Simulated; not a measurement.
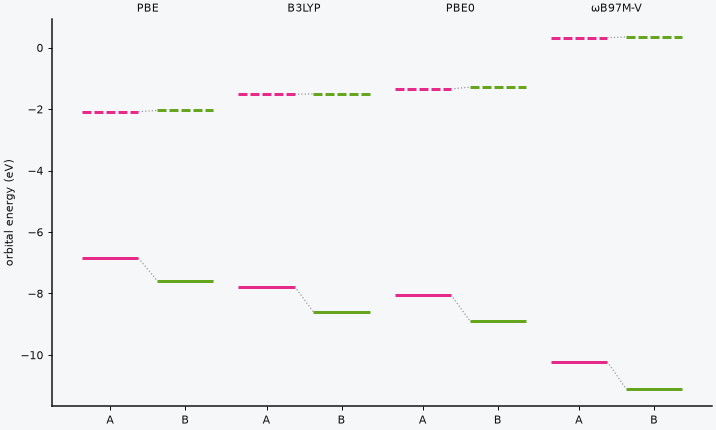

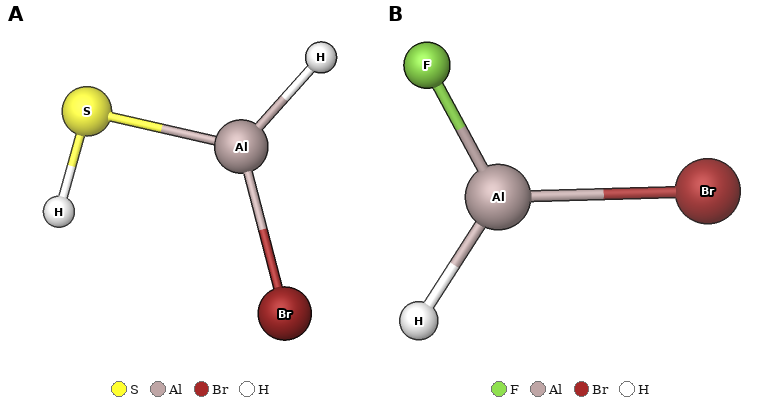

One change: A, AlH₂SBr (SMILES [SH][AlH][Br]), becomes B, AlHBrF (SMILES [F][AlH][Br]). SH on Al is replaced by F. HOMO (solid) and LUMO (dashed) computed in def2-TZVPP at PBE0-D4/def2-TZVP geometries, both minima by their frequencies, gas phase. Empty levels above zero depend strongly on the basis.

Q: What does the change do to HOMO and LUMO?

A: PBE: the HOMO falls by 0.74 eV, the LUMO rises by 0.04 eV, and the separation goes from 4.76 to 5.55 eV. B3LYP: the HOMO falls by 0.83 eV, the LUMO hardly moves, and the separation goes from 6.26 to 7.10 eV. PBE0: the HOMO falls by 0.83 eV, the LUMO rises by 0.06 eV, and the separation goes from 6.70 to 7.60 eV. ωB97M-V: the HOMO falls by 0.88 eV, the LUMO rises by 0.02 eV, and the separation goes from 10.54 to 11.44 eV.

Q: Do the functionals agree on the effect?

A: They agree on the direction for both levels; the HOMO shift lies between −0.88 and −0.74 eV and the LUMO shift between 0.01 and 0.06 eV, while the separations themselves differ by up to 5.9 eV between functionals.
